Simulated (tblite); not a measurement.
Frequency calculation, with input and output: C4H9AlCl

C4H9AlCl, multiplicity 2, SMILES C[CH][Al]([Cl])[CH2]C, computed with GFN2-xTB harmonic vibrations, gas phase (tblite 0.8.0).

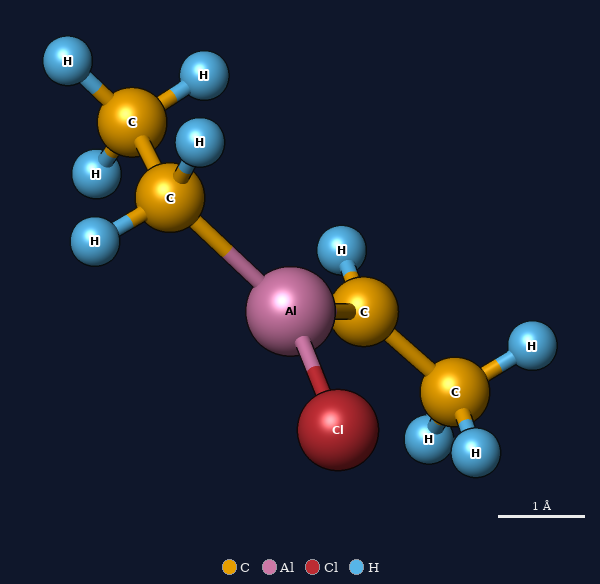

**Figure 1.** The input geometry (ball-and-stick view, seen at a tilt). Sticks mark near contacts. Bond lengths as drawn: Al–C 1.95 to 2.01 Å, Al–Cl 2.04 Å, C–C 1.49 to 1.53 Å and C–H 1.09 to 1.10 Å.

**Input**
```
{"job": {"kind": "ir", "xc": "GFN2-xTB", "basis": "xTB"}, "charge": 0, "multiplicity": 2}
C      2.698365    -0.397544     0.649321
C      1.346124    -0.226969     0.049620
Al    -0.233155     0.416974     1.001858
Cl    -0.077761     0.875157     2.979163
C     -2.008718     0.642903     0.094318
C     -2.033980     0.110187    -1.343633
H      3.434936     0.222320     0.127951
H      3.041721    -1.431952     0.544650
H      2.704425    -0.132506     1.706287
H      1.319903    -0.486343    -1.008216
H     -2.799302     0.145332     0.676653
H     -2.302125     1.703573     0.083171
H     -1.814310    -0.955728    -1.362664
H     -1.284120     0.613602    -1.950856
H     -3.008842     0.266305    -1.807308
```

The first line tells a small driver script what to run in tblite; the rest is the geometry in Å.

Launched with:
```bash
OMP_NUM_THREADS=1 python <driver script> task.json out
```

**What the program printed**
```
mode    cm-1     km/mol
  1      45.4      0.31
  2      68.8      0.01
  3      76.3      0.33
  4      89.7      2.47
  5     139.7      1.38
  6     165.7      1.41
  7     195.2      8.32
  8     233.3      5.10
  9     269.6     39.57
 10     445.7      6.92
 11     454.0     15.29
 12     555.2     38.67
 13     619.2    142.43
 14     668.0    171.70
 15     908.5      0.35
 16     918.5      3.60
 17     951.9     12.54
 18     975.2     21.75
 19    1045.4      9.78
 20    1124.2      2.42
 21    1212.8      1.93
 22    1223.6      8.39
 23    1244.8     18.73
 24    1374.0     14.42
 25    1410.1      0.32
 26    1454.2      3.37
 27    1459.5      0.86
 28    1465.3      2.57
 29    1502.6      2.37
 30    1506.6      1.05
 31    2849.0     23.53
 32    2874.1     41.04
 33    2912.7     16.28
 34    2940.1     27.08
 35    2955.8     55.07
 36    2987.6     68.64
 37    3003.2     29.67
 38    3014.5     36.24
 39    3023.4     25.02
ZPE 301.241  H(298)-E 330.352  G(298)-E 206.976 kJ/mol  S 413.80 J/(mol K)
```

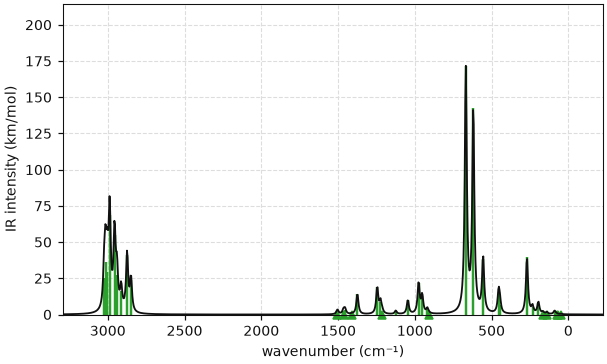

**Figure 2.** Harmonic infrared spectrum, unscaled: sticks (degenerate modes added up, dark ones marked on the axis) with a Lorentzian envelope of 16 cm⁻¹ full width, scaled to the tallest stick. 39 modes from 45 to 3023 cm⁻¹, none imaginary. The strongest line is at 668 cm⁻¹ (172 km/mol).

**Summary**

| quantity | value |
| --- | --- |
| outcome | converged |
| total energy | −509.9575 eV |
| zero-point energy | 71.9980 kcal/mol |
| hardware | 1 CPU thread, shared host |
| wall time | 1 s |
| peak memory | 0.48 GiB |

Hardware: one thread of Arm Neoverse N1. The machine was shared with other jobs.
